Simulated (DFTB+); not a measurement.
**Geometry relaxation of SiH2Cl (part 2 of 2)**

The same run, continued: SiH2Cl, multiplicity 2; GFN1-xTB, R-SCC, dispersion built in (DFTB+ 25.1). The geometry comes from this level: GFN2-xTB.

Geometry of the input (Å):
```
Si -0.2836  0.2377  0.1316
Cl 1.5977  -0.0596  0.8111
H  -1.0650  -0.9783  0.2633
H  -0.2491  0.8002  -1.2060
```

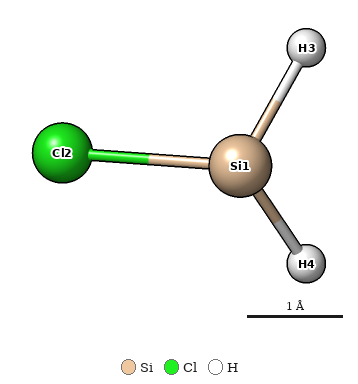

*The geometry at step 12 of the log (ball-and-stick view, seen at a tilt; atoms are numbered from 1 in the order of the input).*

Output, continued:
```
 iSCC Total electronic   Diff electronic      SCC error
    1   -0.72030269E+01    0.00000000E+00    0.34397133E-03
    2   -0.72030269E+01    0.36128675E-04    0.25926794E-03
    3   -0.72030269E+01   -0.11388686E-08    0.20185122E-04
    4   -0.72030269E+01   -0.36851500E-09    0.58472562E-05
    5   -0.72030269E+01   -0.25423397E-09    0.32772385E-06
    6   -0.72030269E+01   -0.13065105E-10    0.20617288E-06
    7   -0.72030269E+01   -0.26645353E-14    0.90535548E-08

Total Energy:                       -7.1725340115 H         -195.1746 eV
Extrapolated to 0K:                 -7.1725340115 H         -195.1746 eV
Total Mermin free energy:           -7.1725340115 H         -195.1746 eV
Force related energy:               -7.1725340115 H         -195.1746 eV

total energy  -7.1725340E+00 H       energy change -5.6381907E-06 H
gradient norm  1.2653464E-03 H/a0    max. gradient  6.5445872E-04 H/a0
step length    1.1645813E-02 a0      max. step      5.7522891E-03 a0

--------------------------------------------------------------------------------

***  Geometry step: 13

 iSCC Total electronic   Diff electronic      SCC error
    1   -0.72030440E+01    0.00000000E+00    0.31462613E-03
    2   -0.72030440E+01   -0.17136983E-04    0.19164908E-03
    3   -0.72030441E+01   -0.40754272E-07    0.10384082E-03
    4   -0.72030441E+01   -0.16112779E-07    0.18762856E-04
    5   -0.72030441E+01   -0.35095393E-09    0.18670032E-05
    6   -0.72030441E+01   -0.32260417E-10    0.66397976E-06
    7   -0.72030441E+01   -0.20250468E-12    0.15477302E-07
    8   -0.72030441E+01   -0.50626170E-13    0.94360464E-09

Total Energy:                       -7.1725361581 H         -195.1746 eV
Extrapolated to 0K:                 -7.1725361581 H         -195.1746 eV
Total Mermin free energy:           -7.1725361581 H         -195.1746 eV
Force related energy:               -7.1725361581 H         -195.1746 eV

total energy  -7.1725362E+00 H       energy change -2.1465434E-06 H
gradient norm  4.6830781E-04 H/a0    max. gradient  2.7075581E-04 H/a0
step length    5.9244613E-03 a0      max. step      2.7544342E-03 a0

--------------------------------------------------------------------------------

***  Geometry step: 14

 iSCC Total electronic   Diff electronic      SCC error
    1   -0.72030603E+01    0.00000000E+00    0.24268467E-03
    2   -0.72030604E+01   -0.16284939E-04    0.14259326E-03
    3   -0.72030604E+01   -0.19500769E-07    0.71898084E-04
    4   -0.72030604E+01   -0.78569249E-08    0.74987987E-05
    5   -0.72030604E+01   -0.24088731E-09    0.19551227E-05
    6   -0.72030604E+01   -0.10815349E-10    0.45490163E-06
    7   -0.72030604E+01   -0.57731597E-13    0.11258317E-08

Total Energy:                       -7.1725364300 H         -195.1746 eV
Extrapolated to 0K:                 -7.1725364300 H         -195.1746 eV
Total Mermin free energy:           -7.1725364300 H         -195.1746 eV
Force related energy:               -7.1725364300 H         -195.1746 eV

total energy  -7.1725364E+00 H       energy change -2.7191352E-07 H
gradient norm  6.0038634E-05 H/a0    max. gradient  3.7299034E-05 H/a0
step length    1.0658431E-03 a0      max. step      5.2851226E-04 a0

--------------------------------------------------------------------------------

***  Geometry step: 15

 iSCC Total electronic   Diff electronic      SCC error
    1   -0.72030608E+01    0.00000000E+00    0.14116288E-04
    2   -0.72030608E+01   -0.38111150E-06    0.80350590E-05
    3   -0.72030608E+01   -0.58729910E-10    0.27096356E-05
    4   -0.72030608E+01   -0.23396396E-10    0.38039584E-06
    5   -0.72030608E+01   -0.63415939E-12    0.57914467E-07
    6   -0.72030608E+01   -0.26645353E-13    0.45130805E-09

Total Energy:                       -7.1725364330 H         -195.1746 eV
Extrapolated to 0K:                 -7.1725364330 H         -195.1746 eV
Total Mermin free energy:           -7.1725364330 H         -195.1746 eV
Force related energy:               -7.1725364330 H         -195.1746 eV

total energy  -7.1725364E+00 H       energy change -3.0358853E-09 H
gradient norm  4.2310692E-05 H/a0    max. gradient  2.4095169E-05 H/a0
step length    6.0038634E-05 a0      max. step      3.7299034E-05 a0

--------------------------------------------------------------------------------

***  Geometry step: 16

 iSCC Total electronic   Diff electronic      SCC error
    1   -0.72030614E+01    0.00000000E+00    0.77954638E-05
    2   -0.72030614E+01   -0.64611158E-06    0.45382764E-05
    3   -0.72030614E+01   -0.17851498E-10    0.17691429E-05
    4   -0.72030614E+01   -0.71116446E-11    0.19712526E-06
    5   -0.72030614E+01   -0.20872193E-12    0.47331357E-07
    6   -0.72030614E+01   -0.71054274E-14    0.19783419E-09

Total Energy:                       -7.1725364346 H         -195.1746 eV
Extrapolated to 0K:                 -7.1725364346 H         -195.1746 eV
Total Mermin free energy:           -7.1725364346 H         -195.1746 eV
Force related energy:               -7.1725364346 H         -195.1746 eV

total energy  -7.1725364E+00 H       energy change -1.5827553E-09 H
gradient norm  3.3339570E-05 H/a0    max. gradient  1.8526143E-05 H/a0
step length    4.2310692E-05 a0      max. step      2.4095169E-05 a0

--------------------------------------------------------------------------------

***  Geometry step: 17

 iSCC Total electronic   Diff electronic      SCC error
    1   -0.72030621E+01    0.00000000E+00    0.43898961E-05
    2   -0.72030621E+01   -0.68996539E-06    0.26367399E-05
    3   -0.72030621E+01   -0.55209171E-11    0.11274870E-05
    4   -0.72030621E+01   -0.21991298E-11    0.10444375E-06
    5   -0.72030621E+01   -0.71942452E-13    0.32206221E-07
    6   -0.72030621E+01   -0.17763568E-14    0.15814394E-09

Total Energy:                       -7.1725364356 H         -195.1746 eV
Extrapolated to 0K:                 -7.1725364356 H         -195.1746 eV
Total Mermin free energy:           -7.1725364356 H         -195.1746 eV
Force related energy:               -7.1725364356 H         -195.1746 eV

total energy  -7.1725364E+00 H       energy change -1.0239010E-09 H
gradient norm  2.8529786E-05 H/a0    max. gradient  1.6522243E-05 H/a0
step length    3.3339570E-05 a0      max. step      1.8526143E-05 a0

--------------------------------------------------------------------------------

***  Geometry step: 18

 iSCC Total electronic   Diff electronic      SCC error
    1   -0.72030627E+01    0.00000000E+00    0.25845746E-05
    2   -0.72030627E+01   -0.63806084E-06    0.16031881E-05
    3   -0.72030627E+01   -0.17665869E-11    0.68802326E-06
    4   -0.72030627E+01   -0.69899642E-12    0.85278915E-07
    5   -0.72030627E+01   -0.28421709E-13    0.19438720E-07
    6   -0.72030627E+01   -0.88817842E-15    0.13594548E-09

Total Energy:                       -7.1725364364 H         -195.1746 eV
Extrapolated to 0K:                 -7.1725364364 H         -195.1746 eV
Total Mermin free energy:           -7.1725364364 H         -195.1746 eV
Force related energy:               -7.1725364364 H         -195.1746 eV

total energy  -7.1725364E+00 H       energy change -7.6906748E-10 H
gradient norm  2.5593956E-05 H/a0    max. gradient  1.4972287E-05 H/a0
step length    2.8529786E-05 a0      max. step      1.6522243E-05 a0

--------------------------------------------------------------------------------

***  Geometry step: 19

 iSCC Total electronic   Diff electronic      SCC error
    1   -0.72030633E+01    0.00000000E+00    0.16421892E-05
    2   -0.72030633E+01   -0.55257516E-06    0.10406105E-05
    3   -0.72030633E+01   -0.59863225E-12    0.38982021E-06
    4   -0.72030633E+01   -0.23092639E-12    0.79166578E-07
    5   -0.72030633E+01   -0.13322676E-13    0.11790561E-07
    6   -0.72030633E+01   -0.88817842E-15    0.12133283E-09

Total Energy:                       -7.1725364370 H         -195.1746 eV
Extrapolated to 0K:                 -7.1725364370 H         -195.1746 eV
Total Mermin free energy:           -7.1725364370 H         -195.1746 eV
Force related energy:               -7.1725364370 H         -195.1746 eV

total energy  -7.1725364E+00 H       energy change -6.2725647E-10 H
gradient norm  2.3519061E-05 H/a0    max. gradient  1.3728301E-05 H/a0
step length    2.5593956E-05 a0      max. step      1.4972287E-05 a0

--------------------------------------------------------------------------------

***  Geometry step: 20

 iSCC Total electronic   Diff electronic      SCC error
    1   -0.72030637E+01    0.00000000E+00    0.11249002E-05
    2   -0.72030637E+01   -0.46275255E-06    0.73277553E-06
    3   -0.72030637E+01   -0.21760371E-12    0.24619618E-06
    4   -0.72030637E+01   -0.86153307E-13    0.62164715E-07
    5   -0.72030637E+01   -0.53290705E-14    0.71793933E-08

Total Energy:                       -7.1725364376 H         -195.1746 eV
Extrapolated to 0K:                 -7.1725364376 H         -195.1746 eV
Total Mermin free energy:           -7.1725364376 H         -195.1746 eV
Force related energy:               -7.1725364376 H         -195.1746 eV

total energy  -7.1725364E+00 H       energy change -5.3328808E-10 H
gradient norm  2.1876854E-05 H/a0    max. gradient  1.2697581E-05 H/a0
step length    2.3519061E-05 a0      max. step      1.3728301E-05 a0

--------------------------------------------------------------------------------

***  Geometry step: 21

 iSCC Total electronic   Diff electronic      SCC error
    1   -0.72030641E+01    0.00000000E+00    0.83635445E-06
    2   -0.72030641E+01   -0.38092442E-06    0.56125889E-06
    3   -0.72030641E+01   -0.94146912E-13    0.22790772E-06
    4   -0.72030641E+01   -0.32862602E-13    0.36143995E-07
    5   -0.72030641E+01   -0.44408921E-14    0.45057635E-08

Total Energy:                       -7.1725364380 H         -195.1746 eV
Extrapolated to 0K:                 -7.1725364380 H         -195.1746 eV
Total Mermin free energy:           -7.1725364380 H         -195.1746 eV
Force related energy:               -7.1725364380 H         -195.1746 eV

total energy  -7.1725364E+00 H       energy change -4.6306869E-10 H
gradient norm  2.0481495E-05 H/a0    max. gradient  1.1820853E-05 H/a0
step length    2.1876854E-05 a0      max. step      1.2697581E-05 a0

--------------------------------------------------------------------------------

***  Geometry step: 22

 iSCC Total electronic   Diff electronic      SCC error
    1   -0.72030644E+01    0.00000000E+00    0.67337844E-06
    2   -0.72030644E+01   -0.31155114E-06    0.46396905E-06
    3   -0.72030644E+01   -0.45297099E-13    0.20151975E-06
    4   -0.72030644E+01   -0.19539925E-13    0.20133816E-07
    5   -0.72030644E+01   -0.35527137E-14    0.17571422E-08

Total Energy:                       -7.1725364384 H         -195.1746 eV
Extrapolated to 0K:                 -7.1725364384 H         -195.1746 eV
Total Mermin free energy:           -7.1725364384 H         -195.1746 eV
Force related energy:               -7.1725364384 H         -195.1746 eV

total energy  -7.1725364E+00 H       energy change -4.0670223E-10 H
gradient norm  1.9246060E-05 H/a0    max. gradient  1.1058740E-05 H/a0
step length    2.0481495E-05 a0      max. step      1.1820853E-05 a0

--------------------------------------------------------------------------------

***  Geometry step: 23

 iSCC Total electronic   Diff electronic      SCC error
    1   -0.72030647E+01    0.00000000E+00    0.57817129E-06
    2   -0.72030647E+01   -0.25470267E-06    0.40668024E-06
    3   -0.72030647E+01   -0.27533531E-13    0.17456870E-06
    4   -0.72030647E+01   -0.79936058E-14    0.14647690E-07
    5   -0.72030647E+01   -0.62172489E-14    0.13341659E-08

Total Energy:                       -7.1725364388 H         -195.1746 eV
Extrapolated to 0K:                 -7.1725364388 H         -195.1746 eV
Total Mermin free energy:           -7.1725364388 H         -195.1746 eV
Force related energy:               -7.1725364388 H         -195.1746 eV

total energy  -7.1725364E+00 H       energy change -3.5955239E-10 H
gradient norm  1.8126001E-05 H/a0    max. gradient  1.0384616E-05 H/a0
step length    1.9246060E-05 a0      max. step      1.1058740E-05 a0

--------------------------------------------------------------------------------

***  Geometry step: 24

 iSCC Total electronic   Diff electronic      SCC error
    1   -0.72030649E+01    0.00000000E+00    0.53101422E-06
    2   -0.72030649E+01   -0.20907534E-06    0.37079115E-06
    3   -0.72030649E+01   -0.18651747E-13    0.15185290E-06
    4   -0.72030649E+01   -0.26645353E-14    0.11684719E-07
    5   -0.72030649E+01   -0.44408921E-14    0.30256522E-08

Total Energy:                       -7.1725364391 H         -195.1746 eV
Extrapolated to 0K:                 -7.1725364391 H         -195.1746 eV
Total Mermin free energy:           -7.1725364391 H         -195.1746 eV
Force related energy:               -7.1725364391 H         -195.1746 eV

total energy  -7.1725364E+00 H       energy change -3.1917047E-10 H
gradient norm  1.7096287E-05 H/a0    max. gradient  9.7798865E-06 H/a0
step length    1.8126001E-05 a0      max. step      1.0384616E-05 a0

Geometry converged

--------------------------------------------------------------------------------
--------------------------------------------------------------------------------
Pre-SCC initialisation                 +       0.04 ( 11.7%)       0.04 (  7.7%)
SCC                                    +       0.22 ( 70.6%)       0.41 ( 81.5%)
Post-SCC processing                    +       0.05 ( 17.3%)       0.05 ( 10.7%)
--------------------------------------------------------------------------------
Missing                                +       0.00 (  0.4%)       0.00 (  0.0%)
Total                                  =       0.31 (100.0%)       0.50 (100.0%)
--------------------------------------------------------------------------------
```

Trajectory as extended XYZ (Å, eV, eV/Å), 25 frames, from step=0 to step=24:
```
4
Properties=species:S:1:pos:R:3 step=0 energy=-195.08151
Si   -0.2836    0.2377    0.1316
Cl    1.5977   -0.0596    0.8111
H    -1.0650   -0.9783    0.2633
H    -0.2491    0.8002   -1.2060
4
Properties=species:S:1:pos:R:3 step=1 energy=-195.09721
Si   -0.2826    0.2446    0.1404
Cl    1.5955   -0.0607    0.8086
H    -1.0641   -0.9808    0.2598
H    -0.2487    0.7968   -1.2088
4
Properties=species:S:1:pos:R:3 step=2 energy=-195.14061
Si   -0.2847    0.2831    0.1856
Cl    1.5874   -0.0676    0.7961
H    -1.0562   -0.9906    0.2385
H    -0.2465    0.7750   -1.2201
4
Properties=species:S:1:pos:R:3 step=3 energy=-195.14907
Si   -0.2902    0.2938    0.1953
Cl    1.5878   -0.0703    0.7931
H    -1.0515   -0.9899    0.2313
H    -0.2462    0.7664   -1.2197
4
Properties=species:S:1:pos:R:3 step=4 energy=-195.16440
Si   -0.3069    0.3148    0.2113
Cl    1.5903   -0.0769    0.7867
H    -1.0373   -0.9821    0.2141
H    -0.2460    0.7442   -1.2122
4
Properties=species:S:1:pos:R:3 step=5 energy=-195.16934
Si   -0.3130    0.3185    0.2125
Cl    1.5901   -0.0787    0.7845
H    -1.0305   -0.9751    0.2080
H    -0.2466    0.7352   -1.2051
4
Properties=species:S:1:pos:R:3 step=6 energy=-195.17250
Si   -0.3150    0.3188    0.2117
Cl    1.5872   -0.0793    0.7824
H    -1.0245   -0.9674    0.2032
H    -0.2477    0.7277   -1.1974
4
Properties=species:S:1:pos:R:3 step=7 energy=-195.17369
Si   -0.3131    0.3185    0.2124
Cl    1.5838   -0.0789    0.7810
H    -1.0220   -0.9639    0.2007
H    -0.2486    0.7242   -1.1942
4
Properties=species:S:1:pos:R:3 step=8 energy=-195.17411
Si   -0.3105    0.3184    0.2137
Cl    1.5815   -0.0785    0.7803
H    -1.0216   -0.9629    0.1994
H    -0.2493    0.7228   -1.1935
4
Properties=species:S:1:pos:R:3 step=9 energy=-195.17417
Si   -0.3096    0.3184    0.2141
Cl    1.5814   -0.0783    0.7805
H    -1.0220   -0.9630    0.1991
H    -0.2497    0.7227   -1.1938
4
Properties=species:S:1:pos:R:3 step=10 energy=-195.17428
Si   -0.3081    0.3184    0.2149
Cl    1.5821   -0.0780    0.7813
H    -1.0229   -0.9628    0.1982
H    -0.2509    0.7224   -1.1944
4
Properties=species:S:1:pos:R:3 step=11 energy=-195.17444
Si   -0.3059    0.3180    0.2156
Cl    1.5838   -0.0776    0.7828
H    -1.0243   -0.9621    0.1964
H    -0.2532    0.7215   -1.1948
4
Properties=species:S:1:pos:R:3 step=12 energy=-195.17459
Si   -0.3037    0.3174    0.2160
Cl    1.5862   -0.0772    0.7850
H    -1.0257   -0.9605    0.1940
H    -0.2563    0.7201   -1.1948
4
Properties=species:S:1:pos:R:3 step=13 energy=-195.17465
Si   -0.3032    0.3171    0.2159
Cl    1.5875   -0.0771    0.7859
H    -1.0260   -0.9593    0.1926
H    -0.2577    0.7190   -1.1943
4
Properties=species:S:1:pos:R:3 step=14 energy=-195.17466
Si   -0.3035    0.3170    0.2156
Cl    1.5877   -0.0771    0.7860
H    -1.0259   -0.9591    0.1926
H    -0.2577    0.7190   -1.1941
4
Properties=species:S:1:pos:R:3 step=15 energy=-195.17466
Si   -0.3035    0.3170    0.2156
Cl    1.5877   -0.0771    0.7860
H    -1.0259   -0.9591    0.1926
H    -0.2577    0.7190   -1.1940
4
Properties=species:S:1:pos:R:3 step=16 energy=-195.17466
Si   -0.3035    0.3170    0.2156
Cl    1.5877   -0.0771    0.7860
H    -1.0259   -0.9591    0.1926
H    -0.2577    0.7190   -1.1940
4
Properties=species:S:1:pos:R:3 step=17 energy=-195.17466
Si   -0.3035    0.3170    0.2156
Cl    1.5877   -0.0771    0.7860
H    -1.0259   -0.9590    0.1926
H    -0.2577    0.7189   -1.1940
4
Properties=species:S:1:pos:R:3 step=18 energy=-195.17466
Si   -0.3035    0.3170    0.2156
Cl    1.5877   -0.0771    0.7860
H    -1.0259   -0.9590    0.1926
H    -0.2577    0.7189   -1.1940
4
Properties=species:S:1:pos:R:3 step=19 energy=-195.17466
Si   -0.3035    0.3170    0.2156
Cl    1.5877   -0.0771    0.7860
H    -1.0259   -0.9590    0.1926
H    -0.2577    0.7189   -1.1940
4
Properties=species:S:1:pos:R:3 step=20 energy=-195.17466
Si   -0.3035    0.3170    0.2156
Cl    1.5877   -0.0771    0.7860
H    -1.0258   -0.9590    0.1926
H    -0.2577    0.7189   -1.1940
4
Properties=species:S:1:pos:R:3 step=21 energy=-195.17466
Si   -0.3036    0.3170    0.2156
Cl    1.5877   -0.0771    0.7860
H    -1.0258   -0.9590    0.1926
H    -0.2577    0.7189   -1.1940
4
Properties=species:S:1:pos:R:3 step=22 energy=-195.17466
Si   -0.3036    0.3170    0.2156
Cl    1.5876   -0.0771    0.7859
H    -1.0258   -0.9590    0.1926
H    -0.2577    0.7189   -1.1940
4
Properties=species:S:1:pos:R:3 step=23 energy=-195.17466
Si   -0.3036    0.3170    0.2156
Cl    1.5876   -0.0771    0.7859
H    -1.0258   -0.9590    0.1926
H    -0.2577    0.7189   -1.1940
4
Properties=species:S:1:pos:R:3 step=24 energy=-195.17466
Si   -0.3036    0.3170    0.2156
Cl    1.5876   -0.0771    0.7859
H    -1.0258   -0.9590    0.1926
H    -0.2577    0.7189   -1.1940
```

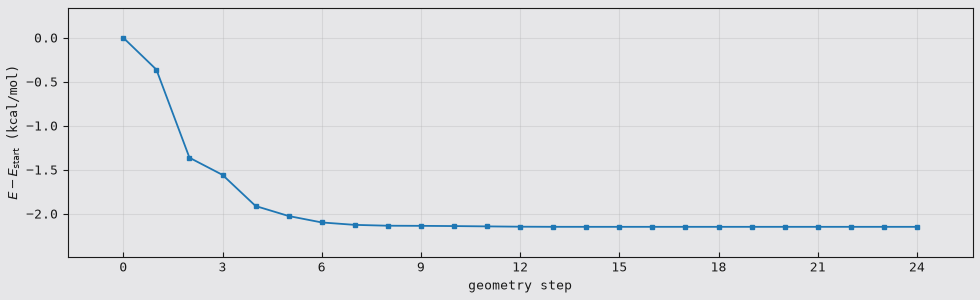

*Progress of the relaxation, step by step (steps are counted from 0).*

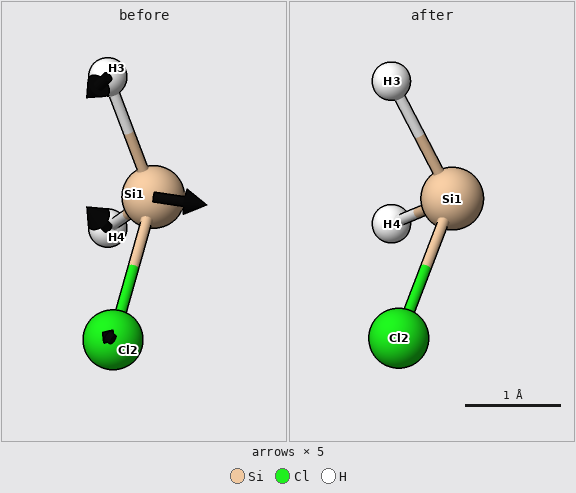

*Before (left) and after (right) the relaxation, at one scale (ball-and-stick view, seen at an oblique angle). The black arrows give the displacements, magnified 5 times.*

The atom that moves furthest after the best rigid fit is Si1 (0.12 Å). Largest moves by element: Si 0.12 Å, H 0.08 Å, Cl 0.03 Å. Among the contacts that change: Si1–H3 1.451 → 1.466 Å, Si1–Cl2 2.022 → 2.014 Å. Among the angles that change: H3–Si1–H4 114.9° → 103.8°, Cl2–Si1–H3 110.3° → 107.3°. After 24 geometry steps the energy has fallen by 2.15 kcal/mol. (Atoms are counted from 1 in the order of the input.)

Results in brief:

- outcome: converged
- Mermin free energy: −7.172536 hartree
- basis functions: 22
- largest force: 0.001 eV/Å
- dipole moment: 1.15 D
- hardware: 1 thread of Intel Xeon @ 2.50GHz (Skylake/Cascade Lake), 32 GiB of memory available, shared host
- wall time: 0.55 s
- peak memory: 0.073 GiB

Settings noted for this run: gtol. Further notes kept with the run: no spin polarisation.
